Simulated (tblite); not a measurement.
Run report: C4H12O3Si, geometry relaxation (part 1 of 4)

- system: C4H12O3Si
- method: GFN2-xTB geometry optimisation, gas phase (tblite 0.8.0)

It belongs to a series of runs on one base structure; here: H on Si replaced by CH2OCH3.

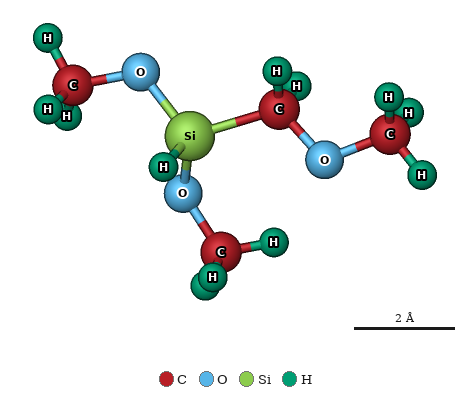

Fig. 1: The starting structure (ball-and-stick view, seen at a tilt). Bond lengths as drawn: C–H 1.09 to 1.11 Å, C–O 1.41 to 1.43 Å, C–Si 1.91 Å, H–Si 1.49 Å and O–Si 1.66 to 1.67 Å.

Input:
```
{"job": {"kind": "relax", "xc": "GFN2-xTB", "basis": "xTB"}, "charge": 0, "multiplicity": 1}
C      3.330400    -0.506000    -0.331200
O      1.979100    -0.573600     0.137000
C      1.174700     0.464400    -0.404600
Si    -0.656300     0.496700     0.128200
O     -1.478200    -0.911700    -0.252000
C     -0.954400    -2.150000     0.184700
O     -1.476200     1.797000    -0.510300
C     -2.848800     1.938200    -0.195000
H      3.352400    -0.623800    -1.416800
H      3.774200     0.447300    -0.037700
H      3.891300    -1.318800     0.120800
H      1.599100     1.431500    -0.130900
H      1.176900     0.383600    -1.490600
H     -0.707800     0.627600     1.610500
H     -1.684500    -2.921700    -0.040300
H     -0.025800    -2.394600    -0.330200
H     -0.782200    -2.151000     1.274000
H     -3.441400     1.095700    -0.606500
H     -3.215300     2.858700    -0.660700
H     -3.012300     2.021000     0.887500
```

The first line tells a small driver script what to run in tblite; the rest is the geometry in Å.

Launch command:
```bash
OMP_NUM_THREADS=1 python <driver script> task.json out
```

Output:
```
step      E/eV     max force
  0    -780.15386    1.264
  1    -780.22389    0.846
  2    -780.27230    0.617
  3    -780.29332    0.546
  4    -780.32323    0.464
  5    -780.34196    0.362
  6    -780.36419    0.306
  7    -780.38083    0.315
  8    -780.39581    0.311
  9    -780.40656    0.312
 10    -780.41579    0.225
 11    -780.42386    0.264
 12    -780.43166    0.273
 13    -780.43958    0.219
 14    -780.44653    0.209
 15    -780.45157    0.221
 16    -780.45499    0.173
 17    -780.45733    0.099
 18    -780.45902    0.090
 19    -780.46021    0.089
 20    -780.46111    0.075
 21    -780.46194    0.069
 22    -780.46277    0.068
 23    -780.46353    0.067
 24    -780.46417    0.051
 25    -780.46472    0.070
 26    -780.46526    0.074
 27    -780.46576    0.055
 28    -780.46614    0.047
 29    -780.46642    0.034
 30    -780.46669    0.049
 31    -780.46707    0.070
 32    -780.46753    0.068
 33    -780.46795    0.045
 34    -780.46828    0.043
 35    -780.46860    0.056
 36    -780.46904    0.065
 37    -780.46955    0.062
 38    -780.46997    0.049
 39    -780.47022    0.035
 40    -780.47044    0.040
 41    -780.47075    0.059
 42    -780.47119    0.060
 43    -780.47171    0.052
 44    -780.47224    0.057
 45    -780.47280    0.060
 46    -780.47341    0.070
 47    -780.47397    0.058
 48    -780.47431    0.033
 49    -780.47451    0.030
 50    -780.47467    0.028
 51    -780.47482    0.030
 52    -780.47496    0.024
 53    -780.47506    0.026
 54    -780.47516    0.027
 55    -780.47531    0.033
 56    -780.47551    0.041
 57    -780.47573    0.034
 58    -780.47596    0.044
 59    -780.47621    0.051
 60    -780.47657    0.062
 61    -780.47699    0.064
 62    -780.47742    0.043
 63    -780.47781    0.052
 64    -780.47828    0.052
 65    -780.47891    0.067
 66    -780.47971    0.081
 67    -780.47966    0.134
 68    -780.48074    0.045
 69    -780.48108    0.047
 70    -780.48173    0.065
 71    -780.48207    0.053
 72    -780.48258    0.041
 73    -780.48284    0.039
 74    -780.48318    0.052
 75    -780.48356    0.055
 76    -780.48396    0.037
 77    -780.48420    0.037
 78    -780.48433    0.028
 79    -780.48444    0.024
 80    -780.48461    0.028
 81    -780.48478    0.033
 82    -780.48497    0.031
 83    -780.48513    0.027
 84    -780.48529    0.024
 85    -780.48544    0.032
 86    -780.48557    0.035
 87    -780.48571    0.033
 88    -780.48590    0.031
 89    -780.48609    0.030
 90    -780.48624    0.024
 91    -780.48634    0.021
 92    -780.48642    0.023
 93    -780.48650    0.022
 94    -780.48657    0.020
 95    -780.48663    0.014
 96    -780.48666    0.009
```

Trajectory as extended XYZ (Å, eV, eV/Å), 41 of the 97 frames kept, from step=0 to step=96:
```
20
Properties=species:S:1:pos:R:3:forces:R:3 step=0 energy=-780.15386
C     3.3304   -0.5060   -0.3312   -0.7990   0.0130   0.2250
O     1.9791   -0.5736    0.1370    0.1440  -0.0380  -0.0330
C     1.1747    0.4644   -0.4046   -0.1540   0.1720  -0.1340
Si   -0.6563    0.4967    0.1282   -0.9000  -0.3820   0.3810
O    -1.4782   -0.9117   -0.2520    0.8840   0.7650   0.3640
C    -0.9544   -2.1500    0.1847   -0.1900  -0.0620   0.2080
O    -1.4762    1.7970   -0.5103    0.2020  -1.1420   0.5020
C    -2.8488    1.9382   -0.1950   -0.2820   0.0140  -0.3660
H     3.3524   -0.6238   -1.4168    0.0650   0.1140  -0.1130
H     3.7742    0.4473   -0.0377    0.0800   0.0860  -0.0950
H     3.8913   -1.3188    0.1208   -0.1470  -0.0740   0.1360
H     1.5991    1.4315   -0.1309    0.2240   0.1610  -0.1120
H     1.1769    0.3836   -1.4906    0.2350   0.1040  -0.3760
H    -0.7078    0.6276    1.6105    0.0290  -0.0190  -0.2660
H    -1.6845   -2.9217   -0.0403   -0.2000  -0.0430  -0.0990
H    -0.0258   -2.3946   -0.3302    0.0670   0.1430   0.0870
H    -0.7822   -2.1510    1.2740    0.0450   0.0890  -0.3980
H    -3.4414    1.0957   -0.6065    0.3830   0.3340   0.3440
H    -3.2153    2.8587   -0.6607    0.1930  -0.0540  -0.0160
H    -3.0123    2.0210    0.8875    0.1190  -0.1840  -0.2410
20
Properties=species:S:1:pos:R:3:forces:R:3 step=2 energy=-780.27230
C     3.3055   -0.5057   -0.3242    0.0450   0.0320  -0.0450
O     1.9769   -0.5733    0.1363   -0.3970   0.1280  -0.0140
C     1.1658    0.4720   -0.4104   -0.0980   0.1390  -0.1200
Si   -0.6788    0.4834    0.1469    0.5300   0.0330   0.3150
O    -1.4456   -0.8923   -0.2376    0.0410  -0.3920   0.0410
C    -0.9604   -2.1504    0.1868    0.0020  -0.0320  -0.1380
O    -1.4755    1.7529   -0.4914   -0.2260  -0.2700   0.0420
C    -2.8521    1.9394   -0.2046    0.2190   0.0190   0.0580
H     3.3544   -0.6184   -1.4191   -0.0370   0.0890   0.0950
H     3.7759    0.4490   -0.0424   -0.0840  -0.0660  -0.0760
H     3.8819   -1.3196    0.1258   -0.2850   0.0620   0.0590
H     1.6083    1.4374   -0.1365    0.0780   0.0080  -0.1370
H     1.1872    0.3887   -1.5049    0.1210   0.1110  -0.0640
H    -0.7067    0.6270    1.6024    0.0230   0.0060   0.2070
H    -1.6938   -2.9218   -0.0450   -0.1370   0.1250  -0.0920
H    -0.0252   -2.3880   -0.3251   -0.0210   0.0700   0.0800
H    -0.7799   -2.1473    1.2611    0.0410   0.0130   0.0020
H    -3.4288    1.1054   -0.5945   -0.0530  -0.0960   0.0190
H    -3.2064    2.8591   -0.6638    0.2120   0.0900  -0.1420
H    -3.0076    2.0132    0.8757    0.0260  -0.0700  -0.0890
20
Properties=species:S:1:pos:R:3:forces:R:3 step=5 energy=-780.34196
C     3.2810   -0.5017   -0.3210   -0.1170   0.0160   0.0210
O     1.9401   -0.5570    0.1295    0.1080   0.0730  -0.1170
C     1.1563    0.4947   -0.4304    0.1730   0.0760  -0.0690
Si   -0.6489    0.4700    0.1868   -0.0480  -0.0220  -0.1010
O    -1.4166   -0.9022   -0.2234   -0.1020   0.1470  -0.0310
C    -0.9622   -2.1610    0.1813    0.0780  -0.0740   0.0990
O    -1.4854    1.6909   -0.4764    0.2520   0.1450  -0.1630
C    -2.8404    1.9370   -0.2093   -0.0650  -0.1590  -0.0030
H     3.3490   -0.6052   -1.4119   -0.1290  -0.0290  -0.0120
H     3.7658    0.4453   -0.0521   -0.1230   0.0470   0.0810
H     3.8400   -1.3158    0.1388   -0.1970  -0.0480   0.0870
H     1.6242    1.4458   -0.1578    0.0210   0.1350  -0.0910
H     1.2063    0.4071   -1.5239   -0.0730   0.1080  -0.0470
H    -0.7010    0.6272    1.6310    0.1060  -0.0250   0.3450
H    -1.7165   -2.9084   -0.0602   -0.0050   0.0340  -0.0560
H    -0.0223   -2.3802   -0.3157    0.1050  -0.1870  -0.0880
H    -0.7744   -2.1475    1.2527   -0.0250  -0.1850   0.1250
H    -3.4282    1.1036   -0.5841   -0.1880  -0.0400  -0.0930
H    -3.1696    2.8660   -0.6819    0.2700  -0.1060  -0.0410
H    -3.0024    2.0022    0.8636   -0.0400   0.0950   0.1540
20
Properties=species:S:1:pos:R:3:forces:R:3 step=7 energy=-780.38083
C     3.2584   -0.4976   -0.3184   -0.0120  -0.0050   0.0040
O     1.9193   -0.5395    0.1163    0.1350  -0.0180  -0.0260
C     1.1609    0.5174   -0.4496   -0.0320   0.0670   0.0420
Si   -0.6269    0.4618    0.2100   -0.2980   0.1010   0.0120
O    -1.4046   -0.9040   -0.2150    0.1040   0.1160   0.1210
C    -0.9573   -2.1727    0.1827    0.0160   0.0740   0.0470
O    -1.4767    1.6601   -0.4785    0.0780   0.1540   0.0030
C    -2.8333    1.9232   -0.2112    0.0240  -0.0910  -0.0230
H     3.3345   -0.5984   -1.4073   -0.0970  -0.0880  -0.0760
H     3.7482    0.4461   -0.0523   -0.0760   0.0830   0.1340
H     3.7935   -1.3165    0.1548   -0.0730  -0.0870   0.0650
H     1.6374    1.4631   -0.1805    0.0270   0.1970  -0.0420
H     1.2137    0.4292   -1.5413   -0.1370   0.0880  -0.0920
H    -0.6877    0.6247    1.6769    0.1570  -0.0840  -0.1180
H    -1.7320   -2.8955   -0.0753    0.1310  -0.0210   0.0050
H    -0.0135   -2.3898   -0.3152   -0.0270  -0.2050  -0.0420
H    -0.7726   -2.1631    1.2573   -0.0600  -0.2310   0.0270
H    -3.4431    1.0984   -0.5848   -0.0360   0.0900  -0.0510
H    -3.1216    2.8620   -0.6982    0.1560  -0.2180   0.0460
H    -3.0016    2.0019    0.8654    0.0210   0.0780  -0.0370
20
Properties=species:S:1:pos:R:3:forces:R:3 step=10 energy=-780.41579
C     3.2442   -0.4946   -0.3177   -0.0030  -0.0050   0.0010
O     1.9072   -0.5224    0.1029   -0.1610   0.0940   0.0160
C     1.1594    0.5457   -0.4610   -0.0880   0.0870   0.0080
Si   -0.6257    0.4693    0.2286    0.1930   0.0540   0.0070
O    -1.3863   -0.9003   -0.1941    0.0930  -0.0810   0.1160
C    -0.9497   -2.1772    0.1874    0.0030  -0.0570  -0.0120
O    -1.4650    1.6559   -0.4797   -0.0690  -0.0100   0.1050
C    -2.8221    1.9047   -0.2130    0.0430   0.1020  -0.0100
H     3.3127   -0.6035   -1.4095    0.0420  -0.0400   0.0390
H     3.7247    0.4532   -0.0373    0.0130  -0.0600   0.0190
H     3.7476   -1.3256    0.1737    0.0260   0.0150  -0.0360
H     1.6484    1.4960   -0.2048   -0.0560  -0.0080  -0.0200
H     1.2007    0.4585   -1.5594   -0.1410   0.0600   0.0970
H    -0.6574    0.6129    1.7008    0.1130  -0.0370  -0.1910
H    -1.7289   -2.8873   -0.0872    0.0360  -0.0530  -0.0080
H    -0.0123   -2.4209   -0.3180   -0.0710  -0.0300   0.0410
H    -0.7780   -2.2043    1.2647   -0.0060  -0.1210  -0.0260
H    -3.4584    1.1020   -0.5926    0.1220   0.0120   0.0000
H    -3.0685    2.8386   -0.7093   -0.1290   0.1000  -0.0670
H    -2.9979    2.0099    0.8613    0.0420  -0.0220  -0.0770
20
Properties=species:S:1:pos:R:3:forces:R:3 step=12 energy=-780.43166
C     3.2344   -0.4938   -0.3164   -0.1140  -0.0030   0.0390
O     1.8909   -0.5072    0.0977   -0.0420   0.0620  -0.0080
C     1.1513    0.5672   -0.4654    0.0720   0.0370  -0.0320
Si   -0.6165    0.4766    0.2378    0.1450  -0.0790  -0.1140
O    -1.3664   -0.9009   -0.1724   -0.0180  -0.0510   0.0150
C    -0.9463   -2.1838    0.1902    0.0060  -0.1410   0.0310
O    -1.4629    1.6521   -0.4703    0.0680   0.0120  -0.0100
C    -2.8145    1.9039   -0.2164   -0.0450   0.1220  -0.0390
H     3.3052   -0.6098   -1.4084    0.0560   0.0040   0.0900
H     3.7145    0.4526   -0.0275    0.0350  -0.1020  -0.0410
H     3.7273   -1.3297    0.1805   -0.0040   0.0590  -0.0510
H     1.6497    1.5138   -0.2183   -0.0540   0.0080   0.0130
H     1.1816    0.4784   -1.5623   -0.1150   0.0400   0.0430
H    -0.6316    0.6035    1.6948    0.0990   0.0280   0.1010
H    -1.7238   -2.8885   -0.0938   -0.0940  -0.0620  -0.0500
H    -0.0172   -2.4399   -0.3164    0.0740   0.0040  -0.0040
H    -0.7815   -2.2363    1.2654    0.0340  -0.0770   0.0580
H    -3.4543    1.1068   -0.5959    0.0900  -0.0660  -0.0250
H    -3.0527    2.8336   -0.7194   -0.1710   0.1940  -0.0890
H    -2.9923    2.0123    0.8524   -0.0230   0.0090   0.0710
20
Properties=species:S:1:pos:R:3:forces:R:3 step=14 energy=-780.44653
C     3.2165   -0.4931   -0.3124   -0.0510  -0.0080   0.0300
O     1.8707   -0.4877    0.0919    0.0910  -0.0370  -0.0070
C     1.1472    0.5923   -0.4727    0.0800  -0.0210  -0.0300
Si   -0.5990    0.4787    0.2420   -0.1690  -0.0890  -0.0150
O    -1.3458   -0.9067   -0.1482   -0.0530  -0.0500  -0.0360
C    -0.9426   -2.2004    0.1948    0.0080  -0.1100   0.0350
O    -1.4571    1.6480   -0.4610    0.0730   0.0730  -0.0710
C    -2.8089    1.9117   -0.2228   -0.0490   0.0510  -0.0300
H     3.3010   -0.6157   -1.4011    0.0150   0.0280   0.0330
H     3.7063    0.4450   -0.0204    0.0510  -0.0340  -0.0410
H     3.7046   -1.3301    0.1848   -0.0340   0.0050   0.0090
H     1.6483    1.5344   -0.2315    0.0070   0.0850   0.0410
H     1.1545    0.5024   -1.5645   -0.0200   0.0150  -0.1090
H    -0.5970    0.5958    1.6961    0.0940   0.0590   0.1770
H    -1.7257   -2.8938   -0.1045   -0.0990  -0.0270  -0.0430
H    -0.0169   -2.4593   -0.3146    0.1130   0.0020  -0.0090
H    -0.7825   -2.2752    1.2697    0.0340  -0.0540   0.0500
H    -3.4430    1.1077   -0.6008    0.0720  -0.0160  -0.0260
H    -3.0473    2.8410   -0.7359   -0.1000   0.0600   0.0050
H    -2.9883    2.0158    0.8468   -0.0620   0.0690   0.0380
20
Properties=species:S:1:pos:R:3:forces:R:3 step=17 energy=-780.45733
C     3.2072   -0.4937   -0.3087    0.0820   0.0000  -0.0220
O     1.8643   -0.4780    0.0880   -0.0140   0.0150  -0.0270
C     1.1470    0.6059   -0.4784   -0.0980  -0.0030  -0.0050
Si   -0.6017    0.4754    0.2440   -0.0480   0.0180   0.0750
O    -1.3398   -0.9192   -0.1357   -0.0160  -0.0330   0.0150
C    -0.9392   -2.2206    0.1993    0.0000   0.0050  -0.0260
O    -1.4501    1.6571   -0.4603   -0.0400   0.0010   0.0430
C    -2.8078    1.9228   -0.2282    0.0300  -0.0050   0.0060
H     3.3005   -0.6178   -1.3946   -0.0010   0.0150  -0.0440
H     3.7080    0.4375   -0.0190    0.0520   0.0300  -0.0060
H     3.6900   -1.3316    0.1886   -0.0210  -0.0540   0.0530
H     1.6456    1.5528   -0.2350   -0.0280  -0.0450  -0.0020
H     1.1348    0.5184   -1.5731    0.0790   0.0060  -0.0090
H    -0.5649    0.5969    1.7073    0.0300   0.0400  -0.0140
H    -1.7328   -2.9007   -0.1139    0.0280  -0.0060   0.0040
H    -0.0087   -2.4720   -0.3127   -0.0090  -0.0040   0.0400
H    -0.7805   -2.3070    1.2761    0.0010  -0.0350  -0.0420
H    -3.4270    1.1077   -0.6074    0.0240   0.0280  -0.0120
H    -3.0580    2.8509   -0.7442   -0.0130  -0.0390   0.0390
H    -2.9920    2.0263    0.8437   -0.0390   0.0640  -0.0650
20
Properties=species:S:1:pos:R:3:forces:R:3 step=19 energy=-780.46021
C     3.2095   -0.4939   -0.3088    0.0070   0.0100  -0.0150
O     1.8635   -0.4752    0.0849   -0.0080   0.0240  -0.0250
C     1.1414    0.6084   -0.4804   -0.0180  -0.0170  -0.0100
Si   -0.6079    0.4745    0.2491    0.0760   0.0020  -0.0050
O    -1.3400   -0.9241   -0.1320   -0.0110   0.0230   0.0360
C    -0.9384   -2.2263    0.1991   -0.0060   0.0250  -0.0130
O    -1.4499    1.6599   -0.4577   -0.0080  -0.0200   0.0640
C    -2.8066    1.9255   -0.2296   -0.0060  -0.0020   0.0050
H     3.3007   -0.6169   -1.3958    0.0200   0.0010  -0.0110
H     3.7128    0.4374   -0.0196    0.0320  -0.0070  -0.0030
H     3.6846   -1.3356    0.1931   -0.0280   0.0020   0.0050
H     1.6428    1.5548   -0.2355   -0.0630  -0.0620  -0.0060
H     1.1356    0.5228   -1.5769    0.0450   0.0050   0.0420
H    -0.5542    0.6008    1.7110    0.0000   0.0300  -0.0150
H    -1.7335   -2.9033   -0.1164    0.0420  -0.0220  -0.0030
H    -0.0059   -2.4754   -0.3096   -0.0130  -0.0060   0.0130
H    -0.7797   -2.3176    1.2751   -0.0100  -0.0250  -0.0210
H    -3.4209    1.1095   -0.6101   -0.0240  -0.0080  -0.0160
H    -3.0625    2.8513   -0.7435    0.0080   0.0090  -0.0190
H    -2.9965    2.0342    0.8392   -0.0350   0.0380  -0.0010
```

Cost: the GFN2-xTB geometry optimisation behind this (20 atoms in its input) took 0.78 s of wall time on one thread of Arm Neoverse V1, with a peak memory of 0.18 GiB. The host was shared with other jobs.
